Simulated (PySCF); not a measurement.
**NMR shielding calculation of C5H8O3**

The run: NMR shielding calculation of C5H8O3, SMILES COCC(=C=O)OC. Method and program: GIAO PBE0/pcSseg-1 NMR shielding, non-relativistic, gas phase (PySCF 2.14.0).

The geometry comes from this level: GFN2-xTB. Figures and captions count atoms from 1; the log counts them from 0 in places.

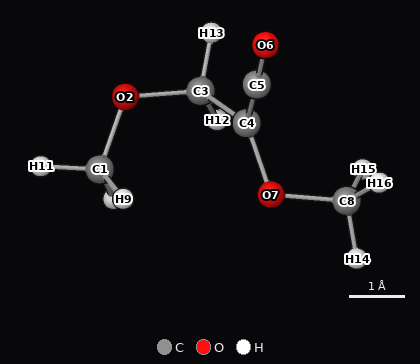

**Figure 1.** The structure as given in the input (ball-and-stick view, seen at a tilt; atoms are numbered from 1 in the order of the input).

**Results in brief**

| quantity | value |
| --- | --- |
| outcome | converged |
| total energy | −420.411501 hartree |
| HOMO | −6.63 eV |
| LUMO | −1.52 eV |
| dipole moment | 2.56 D |
| isotropic shielding, C | −41.3 to 128.1 ppm |
| isotropic shielding, O | −153.3 to 326.9 ppm |
| isotropic shielding, H | 26.6 to 28.7 ppm |
| hardware | 1 CPU thread, shared host |
| wall time | 21 s |
| peak memory | 0.79 GiB |

**Input**
```
{"job": {"kind": "nmr", "xc": "PBE0", "basis": "pcSseg-1"}, "charge": 0, "multiplicity": 1}
C     -2.319300    -0.110709     0.828847
O     -1.917432     0.627177    -0.304499
C     -0.650102     0.278509    -0.784892
C      0.488105     0.554095     0.197494
C      0.952779     1.767455     0.295164
O      1.341226     2.865497     0.277661
O      0.902648    -0.507015     0.998707
C      2.163141    -1.044237     0.648988
H     -1.657878     0.076039     1.680419
H     -2.323449    -1.185574     0.614279
H     -3.328123     0.219184     1.066222
H     -0.604544    -0.797952    -1.010865
H     -0.516186     0.857545    -1.701511
H      2.312097    -1.902650     1.301713
H      2.183773    -1.370975    -0.396187
H      2.965647    -0.317445     0.812016
```

The first line tells a small driver script what to run in PySCF; the rest is the geometry in Å.

Command:
```bash
OMP_NUM_THREADS=1 python <driver script> task.json out
```

**The program's output**
```
coarse grid: 13648 points
cycle   1  E = -420.1844472189  dE =  1.261e+00  |g| = 8.929e-01  |ddm| = 3.570e+00
cycle   2  E = -419.8138785635  dE =  3.706e-01  |g| = 1.690e+00  |ddm| = 1.987e+00
cycle   3  E = -420.3174984203  dE = -5.036e-01  |g| = 2.525e-01  |ddm| = 1.388e+00
cycle   4  E = -420.3285954798  dE = -1.110e-02  |g| = 1.126e-01  |ddm| = 2.656e-01
cycle   5  E = -420.3310436375  dE = -2.448e-03  |g| = 1.491e-02  |ddm| = 8.689e-02
cycle   6  E = -420.3310906846  dE = -4.705e-05  |g| = 5.470e-03  |ddm| = 1.750e-02
cycle   7  E = -420.3310962681  dE = -5.583e-06  |g| = 1.828e-03  |ddm| = 5.325e-03
final grid: 132640 points
cycle   8  E = -420.4114431317  dE = -7.729e-06  |g| = 1.791e-02  |ddm| = 2.851e-02
cycle   9  E = -420.4113012706  dE =  1.419e-04  |g| = 3.314e-02  |ddm| = 3.124e-02
cycle  10  E = -420.4114964737  dE = -1.952e-04  |g| = 4.701e-03  |ddm| = 2.244e-02
cycle  11  E = -420.4115007151  dE = -4.241e-06  |g| = 5.492e-04  |ddm| = 3.169e-03
cycle  12  E = -420.4115007721  dE = -5.698e-08  |g| = 1.502e-04  |ddm| = 5.956e-04
cycle  13  E = -420.4115007775  dE = -5.407e-09  |g| = 3.538e-05  |ddm| = 1.705e-04
cycle  14  E = -420.4115007778  dE = -3.042e-10  |g| = 1.709e-05  |ddm| = 4.977e-05
```

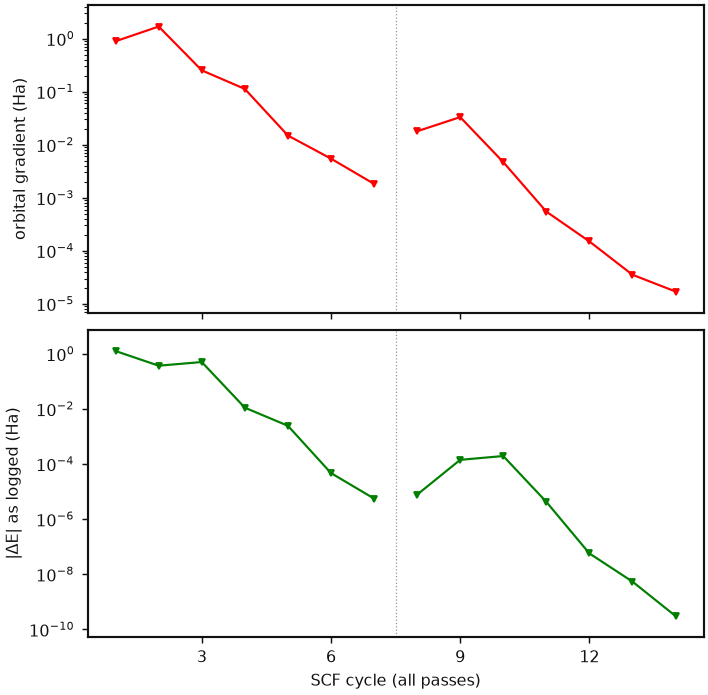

**Figure 2.** Convergence of the self-consistent field: orbital gradient and size of the energy change against the SCF cycle. The dotted line marks the change from a coarse to the final integration grid. The first 7 cycles use a coarse grid, the final grid takes over at cycle 8, and the field converges after 14 cycles in all.

```
converged SCF energy = -420.4115007778

GIAO shielding tensors (ppm)
atom      isotropic    diamagn.    paramagn.     s11        s22        s33       span
  0 C      128.148     246.048    -117.900     96.646    108.115    179.684     83.038
  1 O      293.845     393.331     -99.487    233.103    308.399    340.031    106.928
  2 C      107.885     243.341    -135.456     78.431    102.729    142.494     64.063
  3 C      100.229     257.696    -157.467     39.644    112.078    148.964    109.320
  4 C      -41.318     261.861    -303.179    -85.249    -36.742     -1.963     83.287
  5 O     -153.279     401.970    -555.249   -389.098   -240.402    169.663    558.761
  6 O      326.901     396.598     -69.698    262.118    317.484    401.100    138.981
  7 C      121.838     243.967    -122.129     84.105     99.316    182.093     97.988
  8 H       27.903      30.229      -2.326     24.398     27.370     31.940      7.542
  9 H       28.692      29.715      -1.023     25.768     26.382     33.928      8.160
 10 H       28.008      28.010      -0.003     24.045     25.851     34.127     10.081
 11 H       27.404      30.799      -3.395     21.542     29.193     31.478      9.936
 12 H       26.648      29.894      -3.246     20.898     27.481     31.565     10.667
 13 H       27.776      28.280      -0.504     23.820     25.219     34.290     10.470
 14 H       28.280      29.508      -1.229     24.649     26.387     33.802      9.152
 15 H       28.456      28.515      -0.060     24.524     26.325     34.518      9.994
```

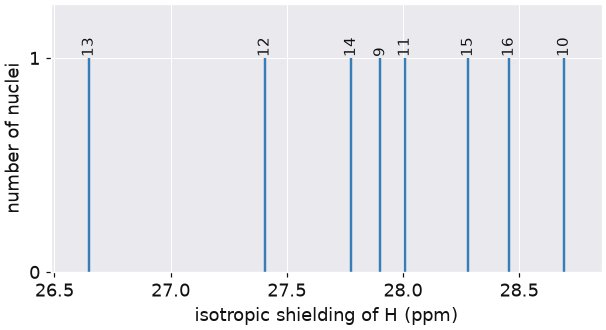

**Figure 3.** Isotropic shieldings of the hydrogen nuclei in this fixed geometry, labelled by atom number; shielding grows to the right, so chemical shift grows to the left. The least shielded is H13 (26.6 ppm), the most shielded H10 (28.7 ppm).

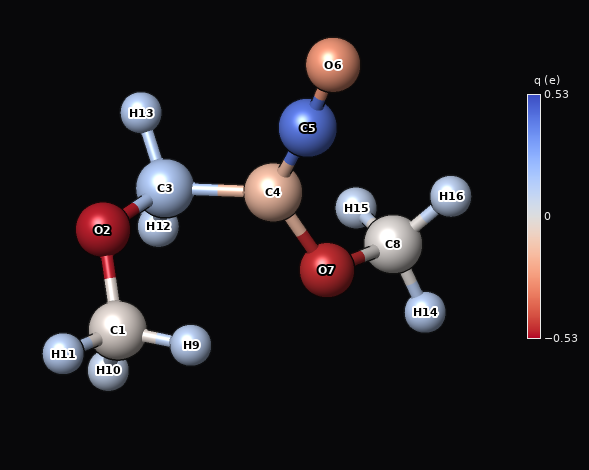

**Figure 4.** Mulliken charges, as the colour of each atom (ball-and-stick view, seen at a tilt; atoms are numbered from 1 in the order of the input; Mulliken charges depend strongly on the basis). By element: C −0.15 to +0.42, O −0.50 to −0.26 and H +0.09 to +0.13 e.

Hardware: one thread of AMD EPYC 7B13. The machine was shared with other jobs.
